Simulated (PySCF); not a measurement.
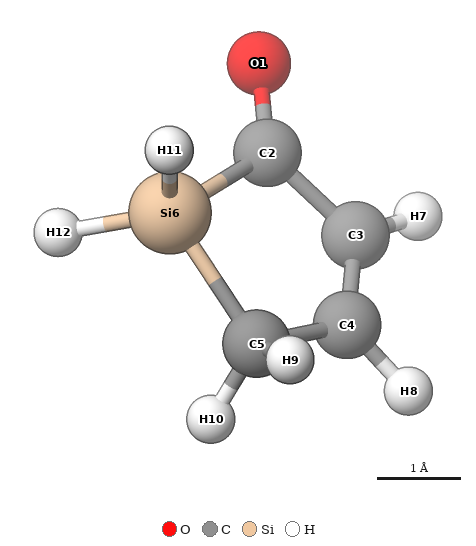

Figure 1. The starting structure (ball-and-stick view, seen at a tilt; atoms are numbered from 1 in the order of the input). Bond lengths as drawn: C–C 1.29 to 1.50 Å, C–H 1.06 to 1.11 Å, C–O 1.22 Å, C–Si 1.91 to 1.92 Å and H–Si 1.45 to 1.47 Å.

**C4H6OSi: geometry relaxation**

System: C4H6OSi.
Method: PBE0-D3(BJ)/def2-SVP geometry optimisation, gas phase (PySCF 2.14.0).

## Output
```
step   0  E = -520.07447067  max force = 0.064799
step   1  E = -520.07983977  max force = 0.012547
step   2  E = -520.08078460  max force = 0.004932
step   3  E = -520.08104101  max force = 0.009090
step   4  E = -520.08133212  max force = 0.004517
step   5  E = -520.08141671  max force = 0.001116
step   6  E = -520.08143682  max force = 0.000272
step   7  E = -520.08144507  max force = 0.000702
step   8  E = -520.08144797  max force = 0.000786
step   9  E = -520.08144966  max force = 0.000852
step  10  E = -520.08146209  max force = 0.000610
step  11  E = -520.08148115  max force = 0.000417
step  12  E = -520.08148208  max force = 0.000410
optimisation converged
```

## Trajectory as extended XYZ (Å, eV, eV/Å), 13 frames, from step=0 to step=12
```
12
Properties=species:S:1:pos:R:3:forces:R:3 step=0 energy=-14151.94718
O     2.2523    1.4505   -0.3409   -1.0057  -0.2425   0.1117
C     1.1985    0.8459   -0.1930    1.3663   0.5541  -0.2148
C    -0.1513    1.4520   -0.0967    3.2459   1.6623  -0.3751
C    -1.1213    0.6191    0.0773   -3.3321  -1.9055   0.3657
C    -0.9123   -0.8618    0.1447    0.8438   0.2507   1.2622
Si    0.9773   -1.0558   -0.0379   -0.8348   0.2453   0.3623
H    -0.2259    2.5248   -0.1506   -0.2067   0.6052  -0.0442
H    -2.1591    0.9737    0.1623    0.0678   0.0272   0.0238
H    -1.4886   -1.3503   -0.6048   -0.7115  -0.6777  -1.0368
H    -1.3029   -1.2408    1.1096    0.0879   0.0000  -0.1052
H     1.3488   -1.7771   -1.2442    0.2863  -0.3705  -0.5680
H     1.6243   -1.6085    1.1653    0.1928  -0.1485   0.2184
12
Properties=species:S:1:pos:R:3:forces:R:3 step=1 energy=-14152.09328
O     2.0709    1.5323   -0.8483    0.5729   0.1449   0.0556
C     1.1794    0.8908   -0.3521   -0.5208  -0.0950  -0.2331
C    -0.1369    1.4654    0.0039   -0.6130  -0.3382   0.0746
C    -1.1449    0.5871    0.2378    0.6452   0.4618   0.0691
C    -0.8771   -0.8909    0.2511   -0.1836  -0.1951  -0.2489
Si    0.9838   -1.0256   -0.1060    0.1011  -0.1089   0.0307
H    -0.2798    2.5487   -0.0273   -0.0003   0.0356   0.0044
H    -2.1567    0.9499    0.4369   -0.1206   0.0092   0.0088
H    -1.5022   -1.4030   -0.5132    0.1681   0.1098   0.1693
H    -1.1837   -1.3238    1.2168    0.0173  -0.0428   0.0425
H     1.3266   -1.7814   -1.3460   -0.0500  -0.0077   0.0130
H     1.7713   -1.5711    1.0389   -0.0162   0.0263   0.0139
12
Properties=species:S:1:pos:R:3:forces:R:3 step=2 energy=-14152.11899
O     2.1198    1.5113   -0.8174   -0.1411   0.0990   0.1649
C     1.1726    0.8976   -0.3797   -0.0161  -0.2536  -0.0343
C    -0.1492    1.4682   -0.0145    0.0490   0.0994  -0.1662
C    -1.1404    0.5908    0.2438    0.0961   0.0984   0.0459
C    -0.8790   -0.8911    0.2475   -0.0509  -0.0746  -0.0276
Si    0.9775   -1.0231   -0.1163    0.0584  -0.0296  -0.0356
H    -0.2940    2.5526   -0.0317   -0.0238   0.0058  -0.0062
H    -2.1546    0.9499    0.4564    0.0088  -0.0056   0.0356
H    -1.5036   -1.4026   -0.5073    0.0202   0.0523   0.0194
H    -1.1730   -1.3273    1.2173    0.0105  -0.0041  -0.0026
H     1.3196   -1.7927   -1.3467   -0.0349  -0.0277   0.0048
H     1.7550   -1.5553    1.0411    0.0238   0.0403   0.0018
12
Properties=species:S:1:pos:R:3:forces:R:3 step=3 energy=-14152.12597
O     2.1200    1.5257   -0.7629   -0.0311  -0.1409   0.0543
C     1.1625    0.8843   -0.3883    0.2086   0.3304  -0.0130
C    -0.1544    1.4787   -0.0451    0.2152  -0.2370  -0.0911
C    -1.1254    0.5973    0.2461   -0.4674  -0.0445   0.0767
C    -0.8776   -0.8910    0.2474    0.0952   0.0930   0.1281
Si    0.9747   -1.0381   -0.1283   -0.0259   0.0553  -0.0372
H    -0.2971    2.5641   -0.0629    0.0236  -0.0591  -0.0209
H    -2.1374    0.9546    0.4799    0.0352  -0.0357   0.0308
H    -1.5119   -1.3946   -0.4975   -0.0737  -0.0062  -0.0859
H    -1.1609   -1.3254    1.2220   -0.0022   0.0172  -0.0262
H     1.3043   -1.8222   -1.3525   -0.0140  -0.0103   0.0002
H     1.7539   -1.5549    1.0346    0.0364   0.0378  -0.0157
12
Properties=species:S:1:pos:R:3:forces:R:3 step=4 energy=-14152.13389
O     2.1369    1.5264   -0.7275   -0.0175  -0.0436   0.0342
C     1.1706    0.8818   -0.3859    0.0586   0.0779  -0.0227
C    -0.1555    1.4610   -0.0641    0.0405   0.1880  -0.0023
C    -1.1393    0.6014    0.2507   -0.0501  -0.2323  -0.0407
C    -0.8800   -0.8857    0.2499    0.0251   0.0535   0.1464
Si    0.9749   -1.0371   -0.1369   -0.0773   0.0306   0.0084
H    -0.2937    2.5459   -0.0900    0.0262   0.0088  -0.0179
H    -2.1461    0.9624    0.4989    0.0578  -0.0134  -0.0024
H    -1.5209   -1.3858   -0.4920   -0.0563  -0.0447  -0.0735
H    -1.1552   -1.3213    1.2256   -0.0109  -0.0174  -0.0164
H     1.2959   -1.8264   -1.3600   -0.0160  -0.0088  -0.0011
H     1.7630   -1.5443    1.0238    0.0199   0.0014  -0.0119
12
Properties=species:S:1:pos:R:3:forces:R:3 step=5 energy=-14152.13619
O     2.1473    1.5245   -0.7135   -0.0058   0.0220   0.0339
C     1.1744    0.8872   -0.3798   -0.0125  -0.0574  -0.0365
C    -0.1549    1.4642   -0.0667    0.0196   0.0505   0.0087
C    -1.1362    0.5965    0.2460   -0.0077  -0.0359  -0.0086
C    -0.8825   -0.8888    0.2536    0.0400   0.0073   0.0247
Si    0.9703   -1.0334   -0.1375   -0.0097   0.0006   0.0122
H    -0.2941    2.5488   -0.0967   -0.0091   0.0072  -0.0031
H    -2.1414    0.9564    0.4946   -0.0106   0.0204  -0.0046
H    -1.5250   -1.3893   -0.4909    0.0026  -0.0063  -0.0088
H    -1.1588   -1.3245    1.2287   -0.0116   0.0033  -0.0057
H     1.2846   -1.8227   -1.3626   -0.0077  -0.0015  -0.0045
H     1.7672   -1.5406    1.0172    0.0125  -0.0102  -0.0076
12
Properties=species:S:1:pos:R:3:forces:R:3 step=6 energy=-14152.13674
O     2.1514    1.5265   -0.6943    0.0080   0.0062   0.0128
C     1.1750    0.8864   -0.3766   -0.0116  -0.0140  -0.0068
C    -0.1552    1.4651   -0.0695   -0.0024  -0.0085   0.0074
C    -1.1365    0.5965    0.2433    0.0018   0.0080  -0.0025
C    -0.8819   -0.8886    0.2554    0.0120   0.0048  -0.0069
Si    0.9693   -1.0347   -0.1393    0.0042   0.0011   0.0137
H    -0.2945    2.5497   -0.1016   -0.0062  -0.0003  -0.0016
H    -2.1419    0.9578    0.4901   -0.0074   0.0084  -0.0061
H    -1.5239   -1.3894   -0.4901    0.0089  -0.0050   0.0056
H    -1.1600   -1.3235    1.2301   -0.0077   0.0058  -0.0013
H     1.2771   -1.8241   -1.3661   -0.0057   0.0037  -0.0050
H     1.7719   -1.5432    1.0111    0.0060  -0.0103  -0.0093
12
Properties=species:S:1:pos:R:3:forces:R:3 step=7 energy=-14152.13696
O     2.1594    1.5283   -0.6623    0.0107  -0.0043  -0.0034
C     1.1777    0.8862   -0.3663   -0.0095   0.0140   0.0126
C    -0.1552    1.4655   -0.0712   -0.0135  -0.0361   0.0009
C    -1.1379    0.5968    0.2382    0.0131   0.0349  -0.0006
C    -0.8815   -0.8878    0.2567   -0.0195  -0.0017  -0.0315
Si    0.9684   -1.0358   -0.1406    0.0172   0.0004   0.0196
H    -0.2957    2.5499   -0.1081   -0.0001  -0.0031   0.0033
H    -2.1446    0.9600    0.4777   -0.0025  -0.0066  -0.0071
H    -1.5206   -1.3903   -0.4905    0.0070  -0.0043   0.0148
H    -1.1642   -1.3212    1.2307    0.0019   0.0070   0.0047
H     1.2664   -1.8210   -1.3728   -0.0022   0.0111  -0.0066
H     1.7785   -1.5523    1.0010   -0.0026  -0.0113  -0.0066
12
Properties=species:S:1:pos:R:3:forces:R:3 step=8 energy=-14152.13704
O     2.1670    1.5292   -0.6333    0.0081  -0.0076  -0.0082
C     1.1811    0.8864   -0.3530   -0.0038   0.0228   0.0181
C    -0.1545    1.4659   -0.0702   -0.0135  -0.0351  -0.0043
C    -1.1395    0.5974    0.2319    0.0145   0.0366   0.0005
C    -0.8818   -0.8869    0.2558   -0.0317  -0.0087  -0.0404
Si    0.9681   -1.0365   -0.1400    0.0188  -0.0005   0.0208
H    -0.2956    2.5501   -0.1100    0.0045  -0.0036   0.0053
H    -2.1484    0.9612    0.4614   -0.0002  -0.0127  -0.0059
H    -1.5174   -1.3919   -0.4928    0.0006  -0.0034   0.0154
H    -1.1693   -1.3183    1.2292    0.0103   0.0077   0.0085
H     1.2596   -1.8126   -1.3797    0.0006   0.0139  -0.0072
H     1.7815   -1.5657    0.9932   -0.0081  -0.0096  -0.0025
12
Properties=species:S:1:pos:R:3:forces:R:3 step=9 energy=-14152.13709
O     2.1831    1.5296   -0.5720    0.0002  -0.0086  -0.0103
C     1.1891    0.8868   -0.3216    0.0105   0.0244   0.0177
C    -0.1516    1.4666   -0.0661   -0.0077  -0.0174  -0.0071
C    -1.1427    0.5989    0.2163    0.0072   0.0201   0.0020
C    -0.8841   -0.8850    0.2502   -0.0365  -0.0190  -0.0438
Si    0.9675   -1.0380   -0.1372    0.0108  -0.0004   0.0146
H    -0.2925    2.5507   -0.1095    0.0099  -0.0015   0.0062
H    -2.1566    0.9629    0.4228    0.0040  -0.0153  -0.0036
H    -1.5131   -1.3956   -0.4997   -0.0119  -0.0005   0.0115
H    -1.1800   -1.3111    1.2236    0.0222   0.0084   0.0125
H     1.2505   -1.7887   -1.3946    0.0056   0.0139  -0.0057
H     1.7811   -1.5986    0.9802   -0.0143  -0.0041   0.0060
12
Properties=species:S:1:pos:R:3:forces:R:3 step=10 energy=-14152.13743
O     2.1915    1.5285   -0.5423   -0.0037  -0.0054  -0.0039
C     1.1941    0.8866   -0.3035    0.0159   0.0148   0.0103
C    -0.1489    1.4669   -0.0621   -0.0008   0.0022  -0.0032
C    -1.1440    0.5999    0.2067   -0.0015  -0.0007   0.0015
C    -0.8868   -0.8842    0.2437   -0.0223  -0.0175  -0.0314
Si    0.9669   -1.0388   -0.1347   -0.0005  -0.0006   0.0034
H    -0.2881    2.5512   -0.1045    0.0089   0.0003   0.0038
H    -2.1605    0.9635    0.4007    0.0039  -0.0087  -0.0029
H    -1.5140   -1.3975   -0.5054   -0.0156   0.0006   0.0055
H    -1.1848   -1.3066    1.2182    0.0215   0.0067   0.0106
H     1.2516   -1.7724   -1.4020    0.0065   0.0082  -0.0025
H     1.7737   -1.6187    0.9776   -0.0123   0.0001   0.0087
12
Properties=species:S:1:pos:R:3:forces:R:3 step=11 energy=-14152.13795
O     2.2011    1.5256   -0.5133   -0.0046   0.0005   0.0062
C     1.2001    0.8856   -0.2849    0.0105  -0.0054  -0.0003
C    -0.1445    1.4671   -0.0571    0.0073   0.0214   0.0077
C    -1.1448    0.6014    0.1956   -0.0107  -0.0214  -0.0005
C    -0.8915   -0.8836    0.2325    0.0067  -0.0037  -0.0066
Si    0.9652   -1.0403   -0.1325   -0.0114  -0.0022  -0.0136
H    -0.2798    2.5520   -0.0952    0.0022   0.0021  -0.0004
H    -2.1631    0.9647    0.3786    0.0006   0.0047  -0.0045
H    -1.5207   -1.3982   -0.5135   -0.0114   0.0002  -0.0010
H    -1.1874   -1.3014    1.2099    0.0099   0.0028   0.0032
H     1.2598   -1.7551   -1.4082    0.0046  -0.0021   0.0027
H     1.7563   -1.6394    0.9806   -0.0037   0.0031   0.0072
12
Properties=species:S:1:pos:R:3:forces:R:3 step=12 energy=-14152.13797
O     2.2156    1.5210   -0.4615   -0.0027   0.0027   0.0032
C     1.2080    0.8831   -0.2574    0.0048  -0.0094  -0.0015
C    -0.1387    1.4678   -0.0512    0.0067   0.0148   0.0130
C    -1.1459    0.6038    0.1794   -0.0059  -0.0169   0.0008
C    -0.8969   -0.8819    0.2195    0.0115   0.0038   0.0013
Si    0.9620   -1.0432   -0.1315   -0.0114  -0.0009  -0.0211
H    -0.2693    2.5535   -0.0862   -0.0016   0.0012  -0.0016
H    -2.1666    0.9688    0.3447   -0.0014   0.0080  -0.0052
H    -1.5276   -1.3987   -0.5236   -0.0051   0.0010  -0.0005
H    -1.1926   -1.2935    1.1998    0.0014  -0.0013  -0.0005
H     1.2644   -1.7357   -1.4178    0.0028  -0.0080   0.0062
H     1.7384   -1.6667    0.9784    0.0008   0.0051   0.0059
```

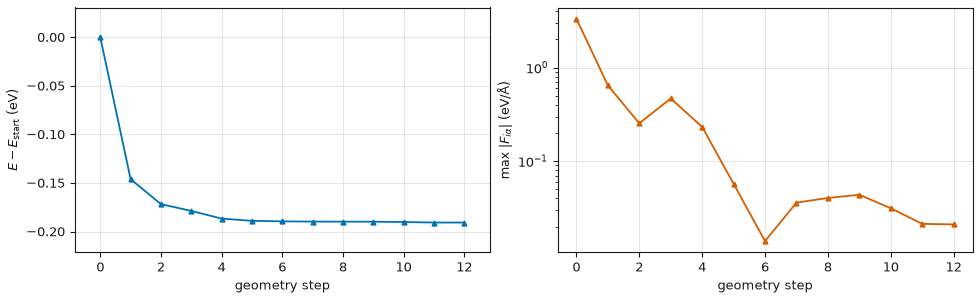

Figure 2. Progress of the relaxation, step by step (steps are counted from 0).

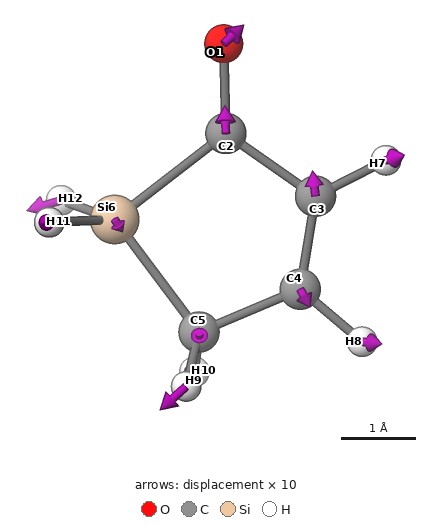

Figure 3. The starting structure with the displacements as pink arrows, magnified 10 times (ball-and-stick view, seen on its broad side). The two geometries are laid on each other by the best rigid fit. The energy falls by 0.191 eV in 12 geometry steps. The largest force component goes from 3.3 to 0.021 eV/Å. H12 moves most after the best rigid fit: 0.051 Å. Largest moves by element: H 0.051 Å, O 0.041 Å, C 0.041 Å, Si 0.023 Å. Among the contacts that change: C3–C4 1.290 → 1.347 Å, C5–H9 1.064 → 1.103 Å, Si6–H11 1.454 → 1.492 Å, C2–Si6 1.921 → 1.946 Å. Among the angles that change: C4–C3–H7 126.7° → 123.6°, O1–C2–Si6 126.7° → 129.6°, H11–Si6–H12 112.3° → 110.0°. (Atoms are counted from 1 in the order of the input.)

This output came from the following input.

## Input file
```
{"job": {"xc": "PBE0", "basis": "def2-SVP", "d3": "d3bj", "grid": 1, "shake": 0.01, "kind": "geom"}, "charge": 0, "multiplicity": 1}
O      2.252290     1.450500    -0.340950
C      1.198540     0.845890    -0.193040
C     -0.151310     1.451990    -0.096680
C     -1.121330     0.619110     0.077290
C     -0.912320    -0.861790     0.144660
Si     0.977330    -1.055780    -0.037870
H     -0.225910     2.524810    -0.150610
H     -2.159140     0.973690     0.162290
H     -1.488620    -1.350330    -0.604820
H     -1.302890    -1.240760     1.109600
H      1.348760    -1.777060    -1.244160
H      1.624290    -1.608540     1.165270
```

The first line tells a small driver script what to run in PySCF; the rest is the geometry in Å.

Launched with:
```bash
OMP_NUM_THREADS=1 python <driver script> task.json out
```

## Key numbers

```tsv
quantity	value
outcome	converged
total energy	−520.081482 hartree
dipole moment	3.65 D
point group	C1
hardware	1 CPU thread, shared host
wall time	61 s
peak memory	0.53 GiB
```

Hardware used: one thread of Arm Neoverse V1. The machine was shared with other jobs.
